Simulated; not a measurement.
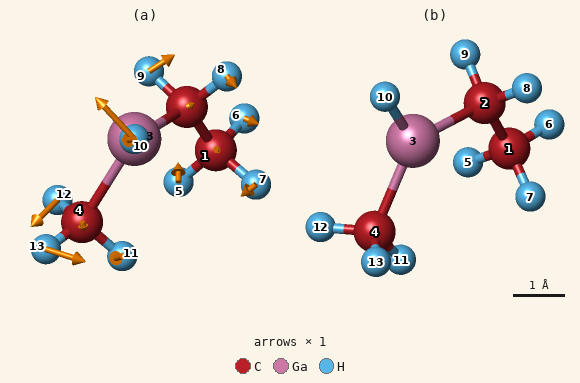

The structure of C3H9Ga (coarse preliminary run) before (left) and after (right) a relaxation, at one scale. The orange arrows give the displacements, at their true length.

Style: ball-and-stick. Shown from a free direction.

The start comes from a force field.

All numbers below come from RKS PBE-D4/def2-SVP. Set-up: force threshold 0.03 eV/Å; at most 200 steps.

Question: What changed between the two?

Answer: Over 25 geometry steps the energy falls by 8096.4 kJ/mol. Largest force component: 470 eV/Å at the start, 0.029 eV/Å at the end. The forces were under the threshold at step 21 (counted from 0), but the run went on from there. The atom that moves furthest after the best rigid fit is H10 (1.19 Å). Largest moves by element: H 1.19 Å, Ga 0.50 Å, C 0.22 Å. Near-neighbour distances that change, for instance: Ga3–H10 0.479 → 1.593 Å, C4–H13 1.025 → 1.111 Å, Ga3–C4 2.061 → 1.984 Å, C1–C2 1.461 → 1.532 Å. Bond angles that change, for instance: C2–Ga3–H10 143.0° → 119.1°, Ga3–C4–H13 128.3° → 110.6°, C2–Ga3–C4 104.7° → 121.9°.

Cost: the run behind this (13 atoms in its input) took 29 s on 4 threads (processor not recorded). The program was a development build.
